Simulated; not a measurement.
# CuMo2: a trial structure relaxed, part 3 of 3

Where does CuMo2 go from the start given, AlB2 type (P6/mmm, No. 191)?

DFT PBE, scalar-relativistic, plane waves, PAW.

### 4 Rough relaxation on the coarse mesh (candidate A)

input.yaml

```yaml
crystal:
  lattice:
    - [4.4408129404, 0.0, 0.0]
    - [-2.2204064702, 3.8458568199, 0.0]
    - [0.0, 0.0, 2.6500293171]
  atoms:
    - { symbol: Cu, position: [0.0, 0.0, 0.0] }
    - { symbol: Mo, position: [0.3333333333, 0.6666666667, 0.5] }
    - { symbol: Mo, position: [0.6666666667, 0.3333333333, 0.5] }
basis:
  ecutwfc: 420
kpoints:
  mp_grid: { grid: [6, 6, 6] }
hamiltonian:
  xc: pbe
scf:
  occupations: { method: gaussian, width: 0.1 }
  lower_state_search: "off"
output:
  forces: true
  stress: true
  eigenvalues: true
relax:
  adjacent_minimum: "off"
  f_tol: 0.04
  max_steps: 70
  cell: { stress_tol: 0.4 }
```

Started as:

```sh
$ dft run input.yaml --threads 1 --pin off --max-ram 2560MiB --backend cpu --events-out ev --progress --plain --runs-dir out
```

The program printed:

```text
Warning: RAYON_NUM_THREADS=1 ignored (pool sized by the plan → 1); use --threads N
Engine: dft, x86_64-unknown-linux-gnu
Pseudopotentials: kind: paw
Pseudopotential: Cu, paw, valence charge 19, recommended cutoff 420 eV (normal), Cu.paw
Pseudopotential: Mo, paw, valence charge 14, recommended cutoff 420 eV (normal), Mo.paw
Functional definition: PBE
  parameter kappa = 0.804
  parameter beta = 0.06672455060314922
  exchange = pbe_x(kappa = kappa, mu = beta*pi^2/3)
  correlation = pbe_c(beta = beta)
Crystal: 3 atoms, lattice volume = 45.259 Å³
Basis set: ecut = 420 eV, 927 PW (Γ), exchange–correlation on 60×60×36 points (8 copies of the dense FFT grid, shifted against one another)
Bands: 29, of which v1, the nominal top of the filled ones, is band 24 counted from 1 (23 counted from 0)
Symmetry: 24 space group operations
Space group: P6/mmm (ITA 191), of the structure as read, at distance tolerance 3.6e-5 Å
k-points: 28 of 216
Non-local potential: Cu, projectors of the file, l = 0: 3, l = 1: 2, l = 2: 3, l = 3: 1
Non-local potential: Mo, projectors of the file, l = 0: 3, l = 1: 2, l = 2: 2, l = 3: 1
PAW form: soft (Blöchl's): semilocal exchange-correlation on the pseudo side does not see the compensation charge
PAW one-centre angular grid: Cu, 590 points (default); XC on 64 Gauss nodes
PAW one-centre angular grid: Mo, 590 points (default); XC on 64 Gauss nodes
Initial density: superposition of atomic densities (neutral atoms: chi_scale 0, normalization atom), corrected by the library's trained network
Initial wavefunctions: pseudopotential atomic-orbital guess
Functional: x = pbe(κ = 0.804, μ = 0.2195149727645171), c = pbe(β = 0.06672455060314922)
SCF iter   1: F=—  HF=-16536.185964 eV  |F-HF|=—  |Δ(HF+E_count)|=         —  Δρ=7.40e-3  dr2=1.22e-2  ethr=1.77e-3  ⟨swp⟩=5.2  Hψ=2846  notcnv=0
preconditioner: auto → none  [metal: Δε(μ)=0.027 eV  Ē_g=5.188 eV  σ=0.100 eV  W_gap=0.15  n_scr=8 (ndim 8)  ℏωp=26.5 eV  f_vac=0.000  D(μ)=0.98/eV (n_scr^D=6)  sad-step TF]
SCF iter   2: F=—  HF=-16536.187944 eV  |F-HF|=—  |Δ(HF+E_count)|=   1.98e-3  Δρ=4.58e-3  dr2=6.15e-3  ethr=2.59e-5  ⟨swp⟩=2.1  Hψ=1399  notcnv=0
SCF iter   3: F=—  HF=-16536.187519 eV  |F-HF|=—  |Δ(HF+E_count)|=   4.25e-4  Δρ=1.55e-3  dr2=5.70e-4  ethr=1.31e-5  ⟨swp⟩=2.1  Hψ=1063  notcnv=0
SCF iter   4: F=—  HF=-16536.187369 eV  |F-HF|=—  |Δ(HF+E_count)|=   1.50e-4  Δρ=4.89e-4  dr2=6.33e-5  ethr=1.21e-6  ⟨swp⟩=2.0  Hψ=1427  notcnv=0
SCF iter   5: F=—  HF=-16536.187385 eV  |F-HF|=—  |Δ(HF+E_count)|=   1.62e-5  Δρ=9.23e-5  dr2=1.81e-6  ethr=1.35e-7  ⟨swp⟩=2.0  Hψ=978  notcnv=0
SCF iter   6: F=-16536.187386 eV  HF=-16536.187386 eV  |F-HF|=5.15e-9  |Δ(HF+E_count)|=   3.22e-7  Δρ=9.19e-6  dr2=1.79e-8  ethr=2.13e-10  ⟨swp⟩=5.4  Hψ=3567  notcnv=0
SCF 1 converged in 6 iterations: F = -16536.187386 eV  dr2 = 1.79e-8
relax step   1: F+E_penalty+E_count = -16536.18738574 eV  Δ(F+E_penalty+E_count) = +0.000e0 eV  max|allowed force component| = 4.503e-16 eV/Å  Δτ_max = 0.0000 Å  P = -1.136 GPa  Ω = 45.259 Å³  (6 SCF iters, dr2 threshold 1.00e-7 eV, accepted)
Crystal: 3 atoms, lattice volume = 44.774 Å³
Basis set: ecut = 420 eV, 903 PW (Γ), exchange–correlation on 60×60×36 points (8 copies of the dense FFT grid, shifted against one another)
Initial density: handed on by an earlier stage of this run
Initial wavefunctions: those handed on with the density
iter 1 solved again at ethr=9.31e-6 eV; its pass at ethr=3.10e-3 eV (dr2=4.38e-3 eV) is discarded
SCF iter   1: F=—  HF=-16536.199986 eV  |F-HF|=—  |Δ(HF+E_count)|=         —  Δρ=3.89e-3  dr2=4.49e-3  ethr=9.31e-6  ⟨swp⟩=2.1  Hψ=4323  notcnv=0
preconditioner: auto → none  [metal: Δε(μ)=0.016 eV  Ē_g=5.216 eV  σ=0.100 eV  W_gap=0.09  n_scr=8 (ndim 8)  ℏωp=26.6 eV  f_vac=0.000  D(μ)=0.81/eV (n_scr^D=6)]
SCF iter   2: F=—  HF=-16536.199673 eV  |F-HF|=—  |Δ(HF+E_count)|=   3.13e-4  Δρ=1.10e-3  dr2=1.91e-4  ethr=9.31e-6  ⟨swp⟩=2.0  Hψ=1002  notcnv=0
SCF iter   3: F=—  HF=-16536.199699 eV  |F-HF|=—  |Δ(HF+E_count)|=   2.59e-5  Δρ=6.17e-4  dr2=7.95e-5  ethr=4.06e-7  ⟨swp⟩=2.0  Hψ=1463  notcnv=0
SCF iter   4: F=—  HF=-16536.199706 eV  |F-HF|=—  |Δ(HF+E_count)|=   7.42e-6  Δρ=1.16e-4  dr2=2.08e-6  ethr=1.69e-7  ⟨swp⟩=2.0  Hψ=1019  notcnv=0
iter 5 did not close the SCF: its close was put off for the readings that it lacked (scf_convergence_deferred on its scf_iter line)
SCF iter   5: F=-16536.199707 eV  HF=-16536.199707 eV  |F-HF|=9.29e-9  |Δ(HF+E_count)|=   1.09e-6  Δρ=1.69e-5  dr2=5.99e-8  ethr=4.42e-9  ⟨swp⟩=2.4  Hψ=1180  notcnv=0
SCF iter   6: F=-16536.199707 eV  HF=-16536.199707 eV  |F-HF|=3.13e-10  |Δ(HF+E_count)|=   1.73e-8  Δρ=1.27e-6  dr2=3.97e-10  ethr=1.27e-10  ⟨swp⟩=2.2  Hψ=2663  notcnv=0
SCF 2 converged in 6 iterations: F = -16536.199707 eV  dr2 = 3.97e-10
relax step   2: F+E_penalty+E_count = -16536.19970716 eV  Δ(F+E_penalty+E_count) = -1.232e-2 eV  max|allowed force component| = 3.574e-16 eV/Å  Δτ_max = 0.0000 Å  P = +0.844 GPa  Ω = 44.774 Å³  energy of the carried Pulay correction = +1.822e-4 eV  (6 SCF iters, dr2 threshold 3.00e-7 eV, accepted)
Crystal: 3 atoms, lattice volume = 45.047 Å³
iter 1 solved again at ethr=3.34e-6 eV; its pass at ethr=3.10e-3 eV (dr2=1.57e-3 eV) is discarded
SCF iter   1: F=—  HF=-16536.200997 eV  |F-HF|=—  |Δ(HF+E_count)|=         —  Δρ=2.05e-3  dr2=1.53e-3  ethr=3.34e-6  ⟨swp⟩=2.0  Hψ=3724  notcnv=0
preconditioner: auto → none  [metal: Δε(μ)=0.034 eV  Ē_g=5.207 eV  σ=0.100 eV  W_gap=0.19  n_scr=8 (ndim 8)  ℏωp=26.5 eV  f_vac=0.000  D(μ)=0.83/eV (n_scr^D=6)]
SCF iter   2: F=—  HF=-16536.200838 eV  |F-HF|=—  |Δ(HF+E_count)|=   1.59e-4  Δρ=3.24e-4  dr2=2.91e-5  ethr=3.26e-6  ⟨swp⟩=2.0  Hψ=1013  notcnv=0
SCF iter   3: F=—  HF=-16536.200829 eV  |F-HF|=—  |Δ(HF+E_count)|=   8.82e-6  Δρ=2.52e-4  dr2=1.95e-5  ethr=6.19e-8  ⟨swp⟩=2.0  Hψ=1471  notcnv=0
iter 4 did not close the SCF: its close was put off for the readings that it lacked (scf_convergence_deferred on its scf_iter line)
SCF iter   4: F=-16536.200828 eV  HF=-16536.200828 eV  |F-HF|=1.70e-7  |Δ(HF+E_count)|=   1.24e-6  Δρ=4.38e-5  dr2=2.50e-7  ethr=4.16e-8  ⟨swp⟩=2.0  Hψ=965  notcnv=0
iter 5 did not close the SCF: its close was put off for the readings that it lacked (scf_convergence_deferred on its scf_iter line)
SCF iter   5: F=-16536.200828 eV  HF=-16536.200828 eV  |F-HF|=5.94e-9  |Δ(HF+E_count)|=   2.41e-7  Δρ=8.86e-6  dr2=1.31e-8  ethr=5.31e-10  ⟨swp⟩=2.0  Hψ=1104  notcnv=0
SCF iter   6: F=-16536.200828 eV  HF=-16536.200828 eV  |F-HF|=4.80e-10  |Δ(HF+E_count)|=   9.70e-9  Δρ=1.02e-6  dr2=2.94e-10  ethr=2.78e-11  ⟨swp⟩=2.0  Hψ=2442  notcnv=0
SCF 3 converged in 6 iterations: F = -16536.200828 eV  dr2 = 2.94e-10
relax step   3: F+E_penalty+E_count = -16536.20082828 eV  Δ(F+E_penalty+E_count) = -1.121e-3 eV  max|allowed force component| = 2.695e-16 eV/Å  Δτ_max = 0.0000 Å  P = -0.368 GPa  Ω = 45.047 Å³  energy of the carried Pulay correction = +8.063e-5 eV  (6 SCF iters, dr2 threshold 3.00e-7 eV, accepted)
Crystal: 3 atoms, lattice volume = 44.957 Å³
iter 1 solved again at ethr=3.41e-7 eV; its pass at ethr=3.10e-3 eV (dr2=1.60e-4 eV) is discarded
SCF iter   1: F=—  HF=-16536.200962 eV  |F-HF|=—  |Δ(HF+E_count)|=         —  Δρ=6.62e-4  dr2=1.58e-4  ethr=3.41e-7  ⟨swp⟩=2.7  Hψ=3585  notcnv=0
preconditioner: auto → none  [metal: Δε(μ)=0.026 eV  Ē_g=5.204 eV  σ=0.100 eV  W_gap=0.15  n_scr=8 (ndim 8)  ℏωp=26.6 eV  f_vac=0.000  D(μ)=0.83/eV (n_scr^D=6)]
SCF iter   2: F=—  HF=-16536.200963 eV  |F-HF|=—  |Δ(HF+E_count)|=   1.14e-6  Δρ=8.07e-5  dr2=2.45e-6  ethr=3.36e-7  ⟨swp⟩=2.0  Hψ=1001  notcnv=0
SCF iter   3: F=—  HF=-16536.200961 eV  |F-HF|=—  |Δ(HF+E_count)|=   1.50e-6  Δρ=7.08e-5  dr2=1.64e-6  ethr=5.22e-9  ⟨swp⟩=2.0  Hψ=1469  notcnv=0
iter 4 did not close the SCF: its close was put off for the readings that it lacked (scf_convergence_deferred on its scf_iter line)
SCF iter   4: F=-16536.200961 eV  HF=-16536.200961 eV  |F-HF|=1.47e-8  |Δ(HF+E_count)|=   1.38e-7  Δρ=1.09e-5  dr2=1.41e-8  ethr=3.48e-9  ⟨swp⟩=2.0  Hψ=930  notcnv=0
iter 5 did not close the SCF: its close was put off for the readings that it lacked (scf_convergence_deferred on its scf_iter line)
SCF iter   5: F=-16536.200961 eV  HF=-16536.200961 eV  |F-HF|=8.19e-10  |Δ(HF+E_count)|=   1.82e-8  Δρ=2.82e-6  dr2=1.35e-9  ethr=3.00e-11  ⟨swp⟩=2.0  Hψ=1124  notcnv=0
SCF iter   6: F=-16536.200961 eV  HF=-16536.200961 eV  |F-HF|=7.64e-11  |Δ(HF+E_count)|=   1.16e-9  Δρ=4.39e-7  dr2=5.74e-11  ethr=2.86e-12  ⟨swp⟩=1.0  Hψ=2176  notcnv=0
SCF 4 converged in 6 iterations: F = -16536.200961 eV  dr2 = 5.74e-11
relax step   4: F+E_penalty+E_count = -16536.20096133 eV  Δ(F+E_penalty+E_count) = -1.331e-4 eV  max|allowed force component| = 3.574e-16 eV/Å  Δτ_max = 0.0000 Å  P = +0.037 GPa  Ω = 44.957 Å³  energy of the carried Pulay correction = +1.138e-4 eV  (6 SCF iters, dr2 threshold 3.00e-7 eV, accepted)
Initial wavefunctions: pseudopotential atomic-orbital guess (no wavefunctions were taken with the density)
iter 1 solved again at ethr=4.79e-8 eV; its pass at ethr=3.10e-3 eV (dr2=2.25e-5 eV) is discarded
SCF iter   1: F=—  HF=-16536.200751 eV  |F-HF|=—  |Δ(HF+E_count)|=         —  Δρ=1.75e-4  dr2=3.80e-7  ethr=4.79e-8  ⟨swp⟩=3.0  Hψ=5140  notcnv=0
preconditioner: auto → none  [metal: Δε(μ)=0.029 eV  Ē_g=5.208 eV  σ=0.100 eV  W_gap=0.16  n_scr=8 (ndim 8)  ℏωp=26.6 eV  f_vac=0.000  D(μ)=0.84/eV (n_scr^D=6)]
SCF iter   2: F=—  HF=-16536.200802 eV  |F-HF|=—  |Δ(HF+E_count)|=   5.14e-5  Δρ=8.74e-5  dr2=1.07e-7  ethr=8.08e-10  ⟨swp⟩=2.4  Hψ=1114  notcnv=0
SCF iter   3: F=—  HF=-16536.200810 eV  |F-HF|=—  |Δ(HF+E_count)|=   7.28e-6  Δρ=1.42e-5  dr2=3.40e-8  ethr=2.27e-10  ⟨swp⟩=2.1  Hψ=1131  notcnv=0
iter 4 did not close the SCF: its close was put off for the readings that it lacked (scf_convergence_deferred on its scf_iter line)
SCF iter   4: F=-16536.200810 eV  HF=-16536.200810 eV  |F-HF|=3.76e-9  |Δ(HF+E_count)|=   4.99e-8  Δρ=2.14e-6  dr2=1.76e-10  ethr=7.23e-11  ⟨swp⟩=2.0  Hψ=1294  notcnv=0
iter 5 did not close the SCF: its close was put off for the readings that it lacked (scf_convergence_deferred on its scf_iter line)
SCF iter   5: F=-16536.200810 eV  HF=-16536.200810 eV  |F-HF|=1.46e-11  |Δ(HF+E_count)|=   3.77e-9  Δρ=2.16e-7  dr2=7.24e-12  ethr=1.00e-12  ⟨swp⟩=1.0  Hψ=812  notcnv=0
SCF iter   6: F=-16536.200810 eV  HF=-16536.200810 eV  |F-HF|=0.00e0  |Δ(HF+E_count)|=  1.82e-11  Δρ=4.53e-8  dr2=4.96e-13  ethr=1.00e-12  ⟨swp⟩=1.7  Hψ=1878  notcnv=0
SCF 5 converged in 6 iterations: F = -16536.200810 eV  dr2 = 4.96e-13
relax step   5: F+E_penalty+E_count = -16536.20080966 eV  Δ(F+E_penalty+E_count) = +1.517e-4 eV  max|allowed force component| = 3.574e-16 eV/Å  Δτ_max = 0.0000 Å  P = +0.041 GPa  Ω = 44.957 Å³  stress off target by 6.42e-2 GPa  SCF on the basis re-selected at this cell (its energy is not comparable with the rows above)  (6 SCF iters)
basis re-selected at this cell: Δ(F+E_penalty+E_count) = +1.517e-4 eV, ΔP = +0.003 GPa vs the last step (what re-selecting the basis moved, of the pressure what is left beyond the Pulay correction that the steps carried, after the strain that the cell walked since its last selection, with what the two solves' SCF thresholds leave and, on support functions, any second-order correction that the steps lacked; it is no measure of the basis error at this ecutwfc). This SCF's stress stands 6.42e-2 GPa from its target on what of the cell is left free (relax.cell.stress_tol is 4.00e-1 GPa) and its largest allowed force component is 3.57e-16 eV/Å (relax.f_tol is 4.00e-2 eV/Å): within both
SCF converged after 6 iterations
Free energy (F): -16536.200810 eV
Harris-Foulkes:  -16536.200810 eV  (|F-HF|=0.00e0)
Internal energy: -16536.196633 eV  (E = F + TS)
E sigma→0 (E₀):  -16536.198721 eV
Entropy (-TS):   -0.004176 eV (-1.392 meV/atom)
Fermi energy:    18.862931 eV
--- Per-component energies (eV) ---
  E_band       = -486.390812
  E_kinetic    = 1182.417444
  E_local      = -6171.505682  (includes V_loc(G=0)·N_el)
  E_nonlocal   = 676.035740
  E_hartree    = 2568.672226
  E_xc         = -456.080045
  E_vxc        = -572.973795  (∫ρ·V_xc dr)
  E_paw        = -8064.537765  (= ΣΔE_a)
  E_vpaw       = -737.709418  (= ΣTr[D̂ρ^β])
  E_aug_tail   = 0.000398  (compensation charges beyond the density's cutoff)
  E_ewald      = -6271.198948
  E_smearing   = -0.004176  (= −TS)
  E_closure    = -0.000000  (closes the sum)
  Σ components = -16536.200810   (vs F -16536.200810, Δ=0.00e0)
--- Forces (eV/Å), atoms counted from 1 ---
  atom   1  Cu    -0.00000000     0.00000000     0.00000000
  atom   2  Mo     0.00000000     0.00000000     0.00000000
  atom   3  Mo    -0.00000000    -0.00000000    -0.00000000
  max |Σ_I F_I| component: 1.85e-17 eV/Å
--- Stress (GPa, compression-positive) ---
        0.064212       0.000000       0.000000
        0.000000       0.064212      -0.000000
        0.000000      -0.000000      -0.005640
  P = ⅓ Tr σ = 0.0409 GPa (0.409 kbar)
--- Band table (eV; the first three rows and the last of 28) ---
  k-point 0: bands = ["-93.8411", "-51.2202", "-51.2202", "-51.1487", "-42.1440", "-41.8219", "-16.5859", "-16.5859", "-15.5592", "-15.5592", "-15.5144", "-15.2941", "11.1903", "14.3122", "15.7429", "15.7429", "15.9716", "16.2513", "16.2513", "16.4101", "16.4605", "16.4605", "17.9154", "17.9154", "20.1983", "20.1983", "22.2964", "22.2964", "24.3224"]
  k-point 1: bands = ["-93.8402", "-51.2192", "-51.2192", "-51.1596", "-42.0969", "-41.7774", "-16.5389", "-16.5389", "-15.8929", "-15.6396", "-15.5232", "-15.5232", "11.9132", "15.0253", "15.4948", "15.4948", "15.6310", "15.6310", "16.6024", "17.2125", "17.2125", "17.8378", "17.8378", "17.9062", "19.1718", "19.1718", "21.2166", "21.2166", "24.6395"]
  k-point 2: bands = ["-93.8385", "-51.2173", "-51.2173", "-51.1814", "-42.0013", "-41.6872", "-16.6068", "-16.4435", "-16.4435", "-16.2956", "-15.4505", "-15.4505", "13.6583", "14.6687", "14.6687", "15.1612", "15.1612", "15.8664", "17.3976", "17.3976", "17.7811", "17.7811", "18.3953", "18.8414", "18.8414", "19.9232", "19.9232", "21.6817", "25.1159"]
  k-point 27: bands = ["-93.8377", "-51.2164", "-51.2164", "-51.1923", "-41.7989", "-41.7989", "-16.7777", "-16.7777", "-16.5223", "-15.9078", "-15.9078", "-15.2712", "13.2801", "15.2524", "15.2524", "15.5539", "15.5539", "15.6452", "16.0978", "16.0978", "17.1637", "17.8291", "17.8291", "19.5321", "21.1303", "22.1287", "22.1287", "23.2635", "23.9834"]
--- Relaxed structure (4 steps of the walk, 4 accepted, 1 SCFs on fresh bases) ---
  F+E_penalty+E_count = -16536.20080966 eV   max|allowed force component| = 3.574e-16 eV/Å   (the final SCF, on the basis selected at the relaxed cell)
  cell:  # Å, volume = 44.9568 Å³
    - [4.460915926920665, 3.5999140723835662e-34, 0.0]
    - [-2.2304579634603323, 3.8632665168599023, 2.4248132518752032e-34]
    - [0.0, 1.670843847529974e-34, 2.6086554290468382]
  atoms:
    - { symbol: Cu, position: [-9.329351049042652e-35, 6.398861423493258e-35, 1.0295115178936058e-84] }
    - { symbol: Mo, position: [0.33333333333333326, 0.6666666666666665, 0.5] }
    - { symbol: Mo, position: [0.6666666666666665, 0.33333333333333326, 0.5] }
```

Wall time 13 s (1 thread of Intel Xeon Platinum 8375C at 2.90GHz (Ice Lake), shared host); peak memory 0.41 GiB.

Step by step:

| step | energy from step 1 (eV/cell) | largest force component (eV/Å) | pressure (GPa) | volume (Å³) |
| --- | --- | --- | --- | --- |
| 1 | 0.0000 | 0.0000 | -1.14 | 45.26 |
| 2 | -0.0123 | 0.0000 | 0.84 | 44.77 |
| 3 | -0.0134 | 0.0000 | -0.37 | 45.05 |
| 4 | -0.0136 | 0.0000 | 0.04 | 44.96 |
| 5 | -0.0134 | 0.0000 | 0.04 | 44.96 |

Step 1 is the start. Step 5 repeats the geometry before it on a plane-wave basis chosen anew for that cell, so its energy need not be comparable with the rows above.

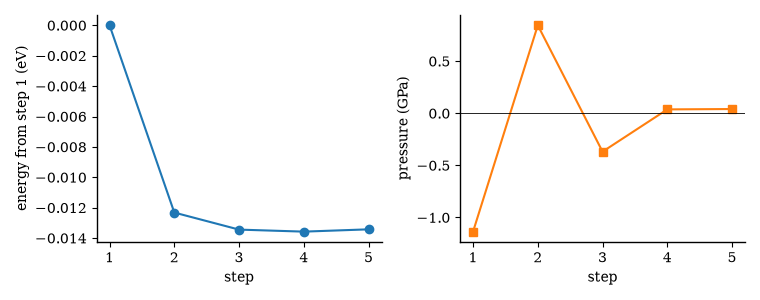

Energy and pressure along the relaxation.

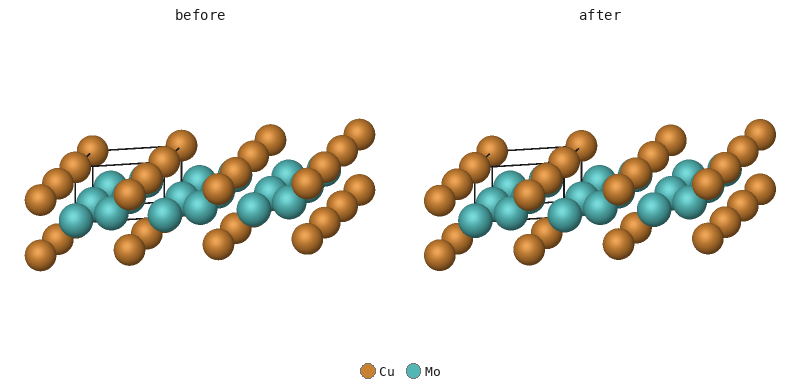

The structure before (left) and after (right) the relaxation, drawn at the same scale. The change is too small to see at this scale.

|  | before | after | change |
| --- | --- | --- | --- |
| a (Å) | 4.441 | 4.461 | +0.5 % |
| b (Å) | 4.441 | 4.461 | +0.5 % |
| c (Å) | 2.650 | 2.609 | -1.6 % |
| volume (Å³/atom) | 15.09 | 14.99 | -0.7 % |
| shortest distance (Å) | 2.564 | 2.576 | +0.5 % |
| space group (0.01 Å) | P6/mmm | P6/mmm | same |

Forces and stress were held to the start's 24 operations: a distortion of lower symmetry was not tested.

### 5 Relaxing cell and atoms (candidate A)

input.yaml

```yaml
crystal:
  lattice:
    - [4.4609159269, 0.0, 0.0]
    - [-2.2304579635, 3.8632665169, 0.0]
    - [0.0, 0.0, 2.608655429]
  atoms:
    - { symbol: Cu, position: [0.0, 0.0, 0.0] }
    - { symbol: Mo, position: [0.3333333333, 0.6666666667, 0.5] }
    - { symbol: Mo, position: [0.6666666667, 0.3333333333, 0.5] }
basis:
  ecutwfc: 420
kpoints:
  mp_grid: { grid: [12, 12, 18] }
hamiltonian:
  xc: pbe
scf:
  occupations: { method: gaussian, width: 0.1 }
output:
  forces: true
  stress: true
  eigenvalues: true
relax:
  adjacent_minimum: "off"
  f_tol: 0.01
  max_steps: 80
  cell: { stress_tol: 0.05 }
```

Started as:

```sh
$ dft run input.yaml --threads 1 --pin off --max-ram 2560MiB --backend cpu --events-out ev --progress --plain --runs-dir out
```

The program printed, shortened:

```text
Warning: RAYON_NUM_THREADS=1 ignored (pool sized by the plan → 1); use --threads N
[...]
[... 4 set-up lines as earlier in the session ...]
[...]
Crystal: 3 atoms, lattice volume = 44.957 Å³
[...]
  cell:  # Å, volume = 44.9848 Å³
    - [4.451734072999149, 2.8808181934217753e-11, 1.4396361008125692e-30]
    - [-2.225867036524523, 3.855314798095628, 1.92825310015405e-19]
    - [-7.123599970280469e-34, 1.3020452760002212e-19, 2.6210614643730534]
  atoms:
    - { symbol: Cu, position: [6.442980966136452e-35, 7.339376794688708e-35, -1.1591269220898192e-69] }
    - { symbol: Mo, position: [0.3333333333333333, 0.6666666666666666, 0.5] }
    - { symbol: Mo, position: [0.6666666666666666, 0.3333333333333333, 0.5] }
```

Run time: 69 s. Hardware: 1 thread of Intel Xeon Platinum 8375C at 2.90GHz (Ice Lake), shared host; peak memory 0.53 GiB.

Relaxation path:

```
step  E - E(step 1) (eV/cell)  largest force component (eV/Å)  pressure (GPa)  volume (Å³)
   1                   0.0000                          0.0000            0.10        44.96
   2                  -0.0013                          0.0000            0.10        44.96
   3                  -0.0012                          0.0000           -0.07        45.00
   4                  -0.0013                          0.0000            0.00        44.98
   5                  -0.0013                          0.0000            0.00        44.98
```

Step 1 is the start. Step 5 repeats the geometry before it on a plane-wave basis chosen anew for that cell, so its energy need not be comparable with the rows above.

|  | before | after | change |
| --- | --- | --- | --- |
| a (Å) | 4.461 | 4.452 | -0.2 % |
| b (Å) | 4.461 | 4.452 | -0.2 % |
| c (Å) | 2.609 | 2.621 | +0.5 % |
| volume (Å³/atom) | 14.99 | 14.99 | +0.1 % |
| shortest distance (Å) | 2.576 | 2.570 | -0.2 % |
| space group (0.01 Å) | P6/mmm | P6/mmm | same |

The run keeps the 24 symmetry operations of the start, so it could not have lowered the symmetry.

### 6 What came out

What follows sums up all 3 parts.

Formation energies count from the elements, computed with the same settings in runs not shown here.

Rows marked E are candidates relaxed earlier by the same steps.

```
candidate                           start  space group at the end  atoms  volume (Å³/atom)  energy above the lowest (meV/atom)  gap on the mesh (eV)  formation energy (eV/atom)
        A     AlB2 type (P6/mmm, No. 191)                  P6/mmm      3             14.99                                 0.0                  0.00                      +0.362
       E1  fluorite type (Fm-3m, No. 225)                   Fm-3m      3             16.30                               581.0                  0.00                      +0.943
```

In words: The lowest is A, in P6/mmm; E1 follows 581 meV/atom higher. The ranking holds among these candidates alone. The lowest formation energy here, +0.36 eV/atom, is positive, so the elements lie lower than the structures tried; another structure of the compound can lie lower.
